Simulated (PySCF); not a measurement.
# C$_{7}$H$_{9}$O$_{2}$P: what the fields show

```yaml
atoms:
  - { symbol: C, position_ang: [-1.0611, 0.8852, -2.9122] }
  - { symbol: C, position_ang: [-0.6138, 0.6876, -1.8147] }
  - { symbol: P, position_ang: [0.0855, 0.4643, -0.1976] }
  - { symbol: O, position_ang: [0.3255, 1.7041, 0.5484] }
  - { symbol: C, position_ang: [1.6366, -0.5187, -0.6066] }
  - { symbol: C, position_ang: [2.8722, 0.3021, -0.4810] }
  - { symbol: O, position_ang: [1.5730, -1.6741, -0.9229] }
  - { symbol: C, position_ang: [-1.0274, -0.7352, 0.5875] }
  - { symbol: C, position_ang: [-2.2522, -0.1503, 1.2305] }
  - { symbol: C, position_ang: [-1.1309, -0.6381, 2.0811] }
  - { symbol: H, position_ang: [-1.4655, 1.0437, -3.8704] }
  - { symbol: H, position_ang: [2.7682, 1.1803, -1.1195] }
  - { symbol: H, position_ang: [2.9335, 0.6670, 0.5449] }
  - { symbol: H, position_ang: [3.7641, -0.2625, -0.7419] }
  - { symbol: H, position_ang: [-1.0821, -1.7027, 0.1083] }
  - { symbol: H, position_ang: [-2.3899, 0.9193, 1.1526] }
  - { symbol: H, position_ang: [-3.1694, -0.7187, 1.1906] }
  - { symbol: H, position_ang: [-1.2546, -1.5516, 2.6429] }
  - { symbol: H, position_ang: [-0.5214, 0.1076, 2.5725] }
```

Geometry: GFN2-xTB.

Computed with PBE0/pcSseg-1, SCF density, gas phase, non-relativistic (PySCF).

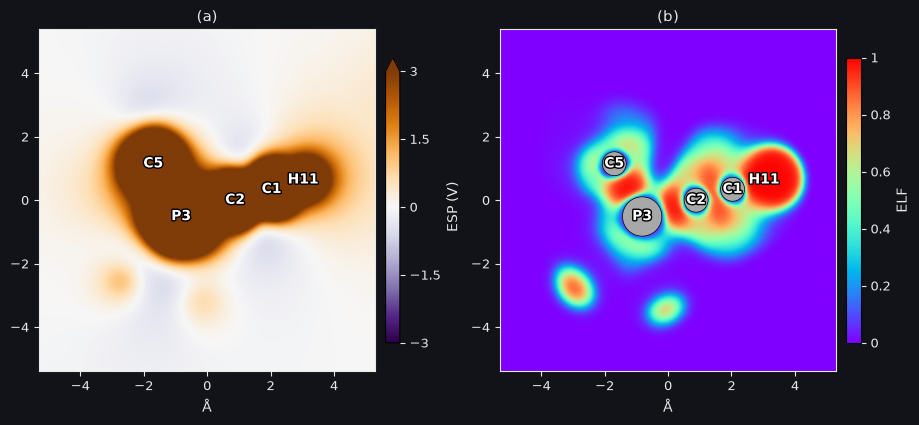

Figure 1. (a) molecular electrostatic potential; (b) electron localisation function on the plane of atoms C2, P3 and C5. Grey discs cover the atomic cores in the ELF map.

### What does the map show?

- The section cuts through C, P and H sites.
- C–C (1.20 Å): the ELF peaks at about 0.85 between the atoms: a short, multiple covalent bond.
- C–P (1.78 Å): the ELF peaks at about 0.95 between the atoms (localised, covalent bonding).
- C–H (1.05 Å): the ELF climbs to about 1 towards the hydrogen, as it does in any bond to H; a covalent bond by its length.
- C–P (1.88 Å): the ELF peaks at about 0.95 between the atoms, as expected for a covalent bond.
- In this plane, outside the dense part of the molecule, the potential is most negative (−0.5 V) near C2.

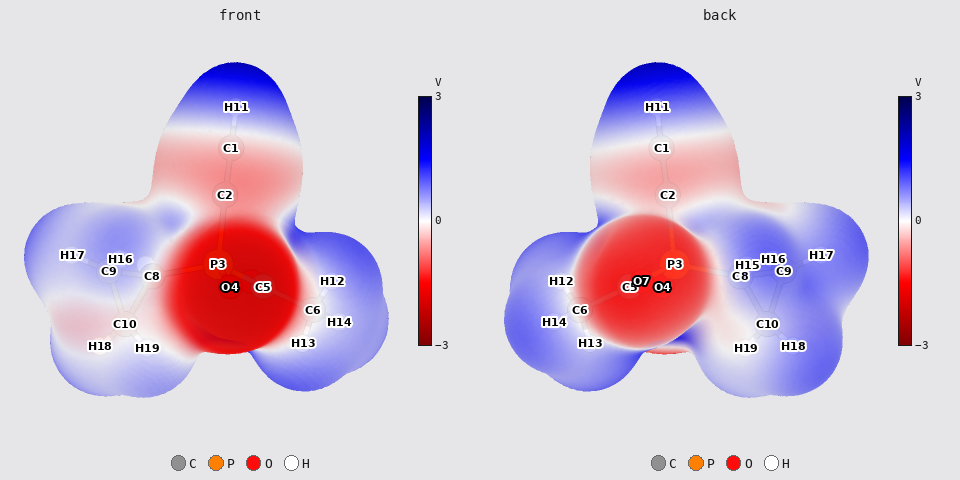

Figure 2. The electrostatic potential painted on the density surface at 0.002 e/bohr³, seen from the front and from behind; the colour scale runs from red (negative) to blue (positive).

### Which sites attract a positive test charge, and which a negative one?

A positive charge is drawn to the negative regions and a negative charge to the positive ones. The most negative region (about −2.0 V, or −46 kcal/mol for a unit charge) lies over O4, the most positive (about +1.9 V, or +44 kcal/mol for a unit charge) over H11. O4 is a likely acceptor of a hydrogen bond.

### How polar is the molecule by this calculation?

Its dipole moment is 1.45 D.

Run time: the PBE0/pcSseg-1 NMR shielding run behind this (19 atoms in its input) needed 70 s of wall time on one thread of Intel Xeon Platinum 8375C, with a peak memory of 1.1 GiB. The host was shared, so the time is rough.
